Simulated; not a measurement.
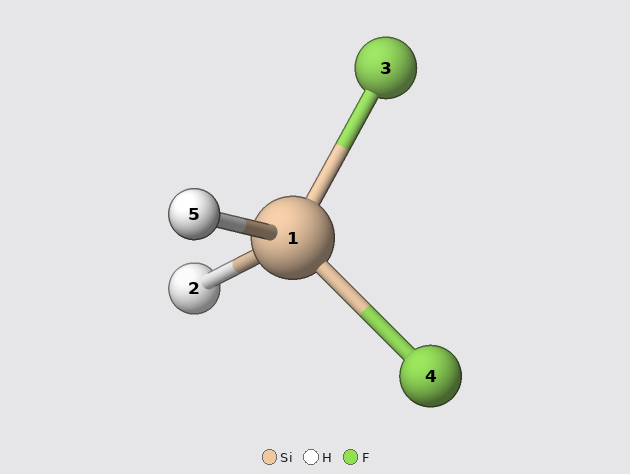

Atoms carry their numbers in the input. Computed geometry: PBE0-D4/def2-TZVP optimisation.

List the bonds and their lengths.

| bond | length (Å) |
| --- | --- |
| Si1–H2 | 1.475 |
| Si1–F3 | 1.586 |
| Si1–F4 | 1.586 |
| Si1–H5 | 1.475 |

The PBE0-D4/def2-TZVP relaxation behind this (5 atoms in its input) needed 4.2 s on 4 threads of Arm Neoverse V2. The host was shared with other jobs. The program was a development build.
